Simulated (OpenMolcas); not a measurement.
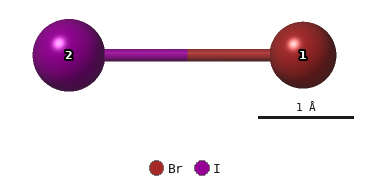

The input geometry (ball-and-stick view, seen on its broad side; atoms are numbered from 1 in the order of the input). Bond lengths as drawn: Br–I 2.46 Å.

## Single-point calculation of IBr

IBr (iodine monobromide), SMILES BrI, computed with HF/ANO-RCC-MB, RHF, DKH2 (OpenMolcas 26.06).

The geometry comes from this level: PBE0-D4/def2-TZVP.

Input file:
```
&GATEWAY
Coord
2
angstrom
Br       0.000000       0.000000      -0.002890
I        0.000000       0.000000       2.460860
Basis=ANO-RCC-MB
Group=NoSym
&SEWARD
&SCF
PrOrbitals=1 1
```

Run on 1 thread of Arm Neoverse V2, 24 GiB of memory available, shared host.

Launch command:
```bash
export MOLCAS_MEM=1860
pymolcas step1.input > step1.log
```

Log:
```
--- Start Module: gateway ---

                                              &GATEWAY

                       available to each process: 1.9 GB of memory, 1 thread

++    Symmetry information:
      ---------------------

                    Character Table for C1

                             E
                    a        1  x, y, xy, Rz, z, xz, Ry, yz, Rx, I
--

++    Basis set information:
      ----------------------

      Basis set label: BR.ANO-RCC...4S3P1D.

      Electronic valence basis set:
      ------------------
      Associated Effective Charge  35.000000 au
      Associated Actual Charge     35.000000 au
      Nuclear Model: Point charge

      Shell  nPrim  nBasis  Cartesian Spherical Contaminant
         s      20       4        X
         p      17       3        X
         d      11       1                 X

      Basis set label: I.ANO-RCC...5S4P2D.

      Electronic valence basis set:
      ------------------
      Associated Effective Charge  53.000000 au
      Associated Actual Charge     53.000000 au
      Nuclear Model: Point charge

      Shell  nPrim  nBasis  Cartesian Spherical Contaminant
         s      22       5        X
         p      19       4        X
         d      13       2                 X
--

++    Molecular structure info:
      -------------------------

                    ************************************************
                    **** Cartesian Coordinates / bohr, angstrom ****
                    ************************************************

     Center  Label                x              y              z                     x              y              z
        1      BR1              0.000000       0.000000      -0.005461              0.000000       0.000000      -0.002890
        2      I2               0.000000       0.000000       4.650351              0.000000       0.000000       2.460860
--

            Nuclear Potential Energy            398.42667704 au

--- Stop Module: gateway /rc=_RC_ALL_IS_WELL_ ---

--- Start Module: seward ---

                                              &SEWARD

                       available to each process: 1.9 GB of memory, 1 thread

               SEWARD will generate:
                  Multipole Moment integrals up to order  2
                  Kinetic Energy integrals
                  Nuclear Attraction integrals (point charge)
                  One-Electron Hamiltonian integrals
                  Velocity integrals
                  Relativistic Douglas-Kroll-Hess integrals:
                    - Parametrization         : EXP
                    - DKH order of Hamiltonian: 2
                    - DKH order of Properties : 0
                         - multipole moment operators
                         - electric potential operators
                         - contact operators
                  Orbital angular momentum around (  0.0000   0.0000   2.8652 )
                  Velocity quadrupole around (  0.0000   0.0000   2.8652 )
                  Atomic mean-field integrals
                  Two-Electron Repulsion integrals

                   Integrals are discarded if absolute value <: 1.00E-14
                   Integral cutoff threshold is set to       <: 1.00E-16

            Nuclear Potential Energy            398.42667704 au

      Basis set specifications :
      Symmetry species         a
      Basis functions           45

--- Stop Module: seward /rc=_RC_ALL_IS_WELL_ ---
--- Module seward spent 3 seconds ---

--- Start Module: scf ---

                                                &SCF

                       available to each process: 1.9 GB of memory, 1 thread

++    Input section:
      --------------

      Header of the integral files:

      Cartesian coordinates in angstrom:
      -----------------------------------------------------
      No.  Label        X            Y            Z
      -----------------------------------------------------
       1   BR1        0.00000000   0.00000000  -0.00289000
       2   I2         0.00000000   0.00000000   2.46086000
      -----------------------------------------------------
      Nuclear repulsion energy =  398.42667704
--

++    Orbital specifications:
      -----------------------

      Symmetry species               1
                                     a
      Frozen orbitals                0
      Occupied orbitals             44
      Secondary orbitals             1
      Deleted orbitals               0
      Total number of orbitals      45
      Number of basis functions     45
--

      Molecular charge                           0.000

++    Optimization specifications:
      ----------------------------

      SCF Algorithm: Conventional
      Minimized density differences are used
      Number of density matrices in core                 5
      Maximum number of NDDO SCF iterations            400
      Maximum number of HF SCF iterations              400
      Threshold for SCF energy change             1.00E-09
      Threshold for density matrix                1.00E-04
      Threshold for Fock matrix                   1.50E-04
      Threshold for linear dependence             1.00E-09
      Threshold at which DIIS is turned on        1.50E-01
      Maximum depth in the DIIS procedure                5
      Maximum depth in the BFGS Hessian update          30
      Threshold at which QNR/C2DIIS is turned on  7.50E-02
      Threshold for Norm(delta) (QNR/C2DIIS)      1.00E-03
      All orbitals punched on: SCFORB
--

      Input vectors read from INPORB
      Orbital file label: *Guess orbitals

++ Convergence information
                                   SCF        iterations: Energy and convergence statistics

Iter     Tot. SCF        One-elec.       Two-elec.     Energy      Max Dij or  Max Fij      DNorm      TNorm      AccCon     Time
         Energy          Energy          Energy        Change      Delta Norm                                                in Sec.

 The total and one-electron energies are shifted by a value of      9000. a.u.

   1  -715.109105591 -5164.826006506  4051.290223873   0.00E+00    1.34E-01*   2.92E-01*    1.33E+01   6.99E+02   None         0.
   2  -715.139327958 -5166.077804661  4052.511799662  -3.02E-02*   2.51E-02*   1.13E-02*    4.17E-01   6.99E+02   EDIIS        0.
   3  -715.139730880 -5166.287982735  4052.721574814  -4.03E-04*   1.96E-03*   2.38E-03*    2.29E-02   6.99E+02   c2DIIS       0.
   4  -715.139744083 -5166.330806243  4052.764385120  -1.32E-05*   1.89E-04    1.64E-04*    1.73E-03   6.99E+02   QNRc2DIIS    0.
   5  -715.139744162 -5166.333547519  4052.767126316  -7.90E-08*   4.49E-05    3.15E-05     8.27E-05   6.99E+02   QNRc2DIIS    0.
   6  -715.139744165 -5166.334188965  4052.767767759  -3.02E-09*   5.52E-07    4.93E-07     1.51E-05   6.99E+02   QNRc2DIIS    0.
   7  -715.139744165 -5166.334187107  4052.767765902  -7.28E-12    5.21E-08    4.26E-08     4.73E-02   6.99E+02   QNRc2DIIS    0.

       Convergence after   7 Iterations
--

 *****************************************************************************************************************************
 *                                             SCF/KS-DFT Program, Final results                                             *
 *                                                       Final Results                                                       *
 *****************************************************************************************************************************

::    Total SCF energy                              -9715.1397441646
      One-electron energy                          -14166.3341871069
      Two-electron energy                            4052.7677659016
      Nuclear repulsion energy                        398.4266770407
      Kinetic energy (interpolated)                 11154.2180497800
      Virial theorem                                    0.8709834881
      Total spin, S(S+1)                                0.0000000000
      Total spin, S                                     0.0000000000
      Max non-diagonal density matrix element           0.0000000992
      Max non-diagonal Fock matrix element              0.0000000107

      All orbitals with orbital energies smaller than  E(LUMO)+0.5 are printed

++    Molecular orbitals:
      -------------------

      Title: SCF orbitals

      Molecular orbitals for symmetry species 1: a

          Some orbital energies have been scaled by powers of 10, the power is written right after the orbital index

          Orbital            1 (1)     2         3         4         5         6         7         8         9        10
          Energy         -122.4174 -498.1450 -192.8908 -173.0770 -173.0758 -173.0758  -67.0965  -59.0054  -59.0031  -59.0031
          Occ. No.          2.0000    2.0000    2.0000    2.0000    2.0000    2.0000    2.0000    2.0000    2.0000    2.0000

          Orbital           11        12        13        14        15        16        17        18        19        20
          Energy          -40.5496  -33.9492  -33.9428  -33.9428  -23.9913  -23.9893  -23.9893  -23.9832  -23.9832  -10.2073
          Occ. No.          2.0000    2.0000    2.0000    2.0000    2.0000    2.0000    2.0000    2.0000    2.0000    2.0000

          Orbital           21        22        23        24        25        26        27        28        29        30
          Energy           -7.8107   -7.5702   -7.5560   -7.5560   -5.6535   -5.6341   -5.6341   -3.1783   -3.1725   -3.1725
          Occ. No.          2.0000    2.0000    2.0000    2.0000    2.0000    2.0000    2.0000    2.0000    2.0000    2.0000

          Orbital           31        32        33        34        35        36        37        38        39        40
          Energy           -3.1565   -3.1565   -2.3741   -2.3658   -2.3658   -2.3447   -2.3447   -1.0948   -0.9067   -0.5008
          Occ. No.          2.0000    2.0000    2.0000    2.0000    2.0000    2.0000    2.0000    2.0000    2.0000    2.0000

          Orbital           41        42        43        44        45
          Energy           -0.4903   -0.4903   -0.3978   -0.3978   -0.0213
          Occ. No.          2.0000    2.0000    2.0000    2.0000    0.0000

--

++    Molecular charges:
      ------------------

      Mulliken charges per centre and basis function type
      ---------------------------------------------------

                BR1     I2
      1s       2.0000  2.0000
      2s       2.0000  2.0000
      2px      2.0000  2.0000
      2pz      2.0000  2.0000
      2py      2.0000  2.0000
      3s       1.9971  2.0000
      3px      2.0000  2.0000
      3pz      2.0001  2.0000
      3py      2.0000  2.0000
      4s       1.9893  2.0000
      3d2+     2.0000  2.0000
      3d1+     2.0000  2.0000
      3d0      2.0000  2.0000
      3d1-     2.0000  2.0000
      3d2-     2.0000  2.0000
      4px      2.0000  2.0000
      4pz      1.1318  2.0000
      4py      2.0000  2.0000
      5s       0.0000  1.9745
      4d2+     0.0000  2.0000
      4d1+     0.0000  2.0000
      4d0      0.0000  2.0000
      4d1-     0.0000  2.0000
      4d2-     0.0000  2.0000
      5px      0.0000  2.0000
      5pz      0.0000  0.9070
      5py      0.0000  2.0000
      Total   35.1184 52.8816

      N-E     -0.1184  0.1184

      Total electronic charge=   88.000000

      Total            charge=   -0.000000
--

++    Static properties:
      ------------------

      LoProp Charges per center

                   BR1      I2
      Nuclear     35.0000  53.0000
      Electronic -35.1042 -52.8958

      Total       -0.1042   0.1042
--

++    Natural Bond Order analysis
      ---------------------------
      Based on LoProp computed density
      -------------------------------------------------------------------------------------
      Atom A       Atom B       Bond Order
        BR1          I2             0.756
      -------------------------------------------------------------------------------------
      NBO located      1.511 electrons involved in    1 bonds.
      NBO located      0.992 non-bonded electrons on atom BR1
      NBO located      0.979 non-bonded electrons on atom BR1
      NBO located      0.979 non-bonded electrons on atom BR1
      NBO located      1.000 non-bonded electrons on atom BR1
      NBO located      1.000 non-bonded electrons on atom BR1
      NBO located      1.000 non-bonded electrons on atom BR1
      NBO located      1.000 non-bonded electrons on atom BR1
      NBO located      1.000 non-bonded electrons on atom BR1
      NBO located      1.000 non-bonded electrons on atom BR1
      NBO located      1.000 non-bonded electrons on atom BR1
      NBO located      1.000 non-bonded electrons on atom BR1
      NBO located      1.000 non-bonded electrons on atom BR1
      NBO located      1.000 non-bonded electrons on atom BR1
      NBO located      1.000 non-bonded electrons on atom BR1
      NBO located      1.000 non-bonded electrons on atom BR1
      NBO located      1.000 non-bonded electrons on atom BR1
      NBO located      0.980 non-bonded electrons on atom I2
      NBO located      0.980 non-bonded electrons on atom I2
      NBO located      0.999 non-bonded electrons on atom I2
      NBO located      0.999 non-bonded electrons on atom I2
      NBO located      0.999 non-bonded electrons on atom I2
      NBO located      1.000 non-bonded electrons on atom I2
      NBO located      1.000 non-bonded electrons on atom I2
      NBO located      1.000 non-bonded electrons on atom I2
      NBO located      1.000 non-bonded electrons on atom I2
      NBO located      1.000 non-bonded electrons on atom I2
      NBO located      1.000 non-bonded electrons on atom I2
      NBO located      1.000 non-bonded electrons on atom I2
      NBO located      1.000 non-bonded electrons on atom I2
      NBO located      1.000 non-bonded electrons on atom I2
      NBO located      1.000 non-bonded electrons on atom I2
      NBO located      1.000 non-bonded electrons on atom I2
      NBO located      1.000 non-bonded electrons on atom I2
      NBO located      1.000 non-bonded electrons on atom I2
      NBO located      1.000 non-bonded electrons on atom I2
      NBO located      1.000 non-bonded electrons on atom I2
      NBO located      1.000 non-bonded electrons on atom I2
      NBO located      1.000 non-bonded electrons on atom I2
      NBO located      1.000 non-bonded electrons on atom I2
      NBO located      1.000 non-bonded electrons on atom I2
      NBO located      1.000 non-bonded electrons on atom I2
      The remaining    1.654 electrons are to be considered as diffuse
--

++    Molecular properties:
      ---------------------

      Charge (e):
                      =   -0.0000
      Dipole Moment (debye):
      Origin of the operator (angstrom)=    0.0000    0.0000    1.5162
                   X=  3.1713E-12               Y=  4.1979E-13               Z=  9.0704E-01           Total=  9.0704E-01
      Quadrupole Moment (debye*angstrom):
      Origin of the operator (angstrom)=    0.0000    0.0000    1.5162
                  XX= -4.8126E+01              XY= -2.9894E-16              XZ= -1.4006E-11              YY= -4.8126E+01
                  YZ= -1.9843E-12              ZZ= -4.4768E+01
      In traceless form (debye*angstrom)
                  XX= -1.6791E+00              XY= -4.4840E-16              XZ= -2.1009E-11              YY= -1.6791E+00
                  YZ= -2.9764E-12              ZZ=  3.3582E+00
--

--- Stop Module: scf /rc=_RC_ALL_IS_WELL_ ---

.##################.
.# Happy landing! #.
.##################.

    Timing: Wall=4.25 User=3.79 System=0.41
```

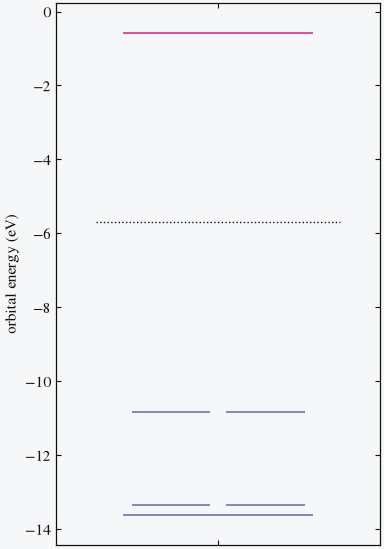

Orbital energies near the frontier; the dotted line parts filled from empty levels, and levels within 0.02 eV of each other stand side by side. Highest filled −10.82 eV, lowest empty −0.58 eV, 10.24 eV apart.

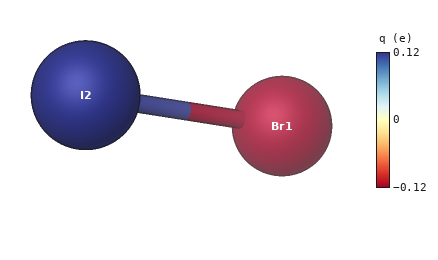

Mulliken charges, as the colour of each atom (ball-and-stick view, seen at a tilt; atoms are numbered from 1 in the order of the input). By element: Br −0.12 and I +0.12 e.

Summary:

```csv
quantity,value
outcome,converged
total energy,−9715.139744 hartree
basis functions,45
HOMO,−10.82 eV
LUMO,−0.58 eV
dipole moment,0.91 debye
wall time,4.5 s
peak memory,0.39 GiB
```
